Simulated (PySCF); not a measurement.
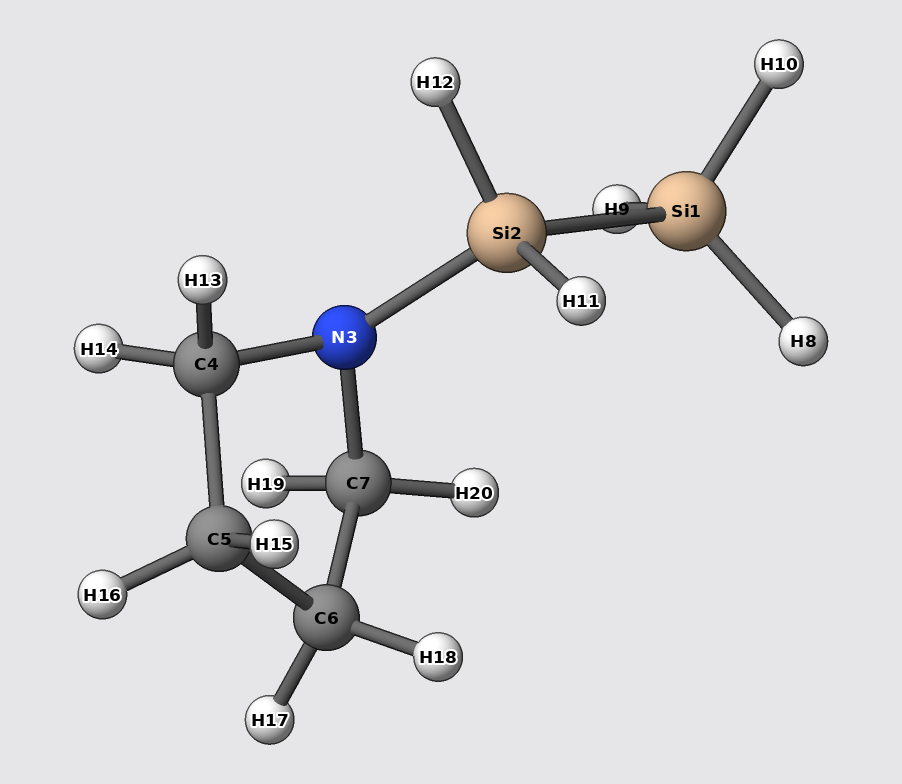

The questions are on isotropic NMR shieldings of the Si atoms. The computed structure is the end point of a GFN2-xTB optimisation. No frequency run is at hand to confirm it as a minimum. Method: GIAO PBE0/pcSseg-1 NMR shielding, non-relativistic, gas phase (PySCF 2.14.0).

List the isotropic NMR shieldings of the Si atoms.

```csv
atom,σ (ppm)
Si1,471.6
Si2,395.8
```

The geometry is semi-empirical. Around Si such bond lengths and angles can be off by a tenth of an ångström or more and by several degrees, and values that hang on the shape move with them.

Cost: the PBE0/pcSseg-1 NMR shielding run behind this (20 atoms in its input) took 70 s of wall time on one thread (processor not recorded).
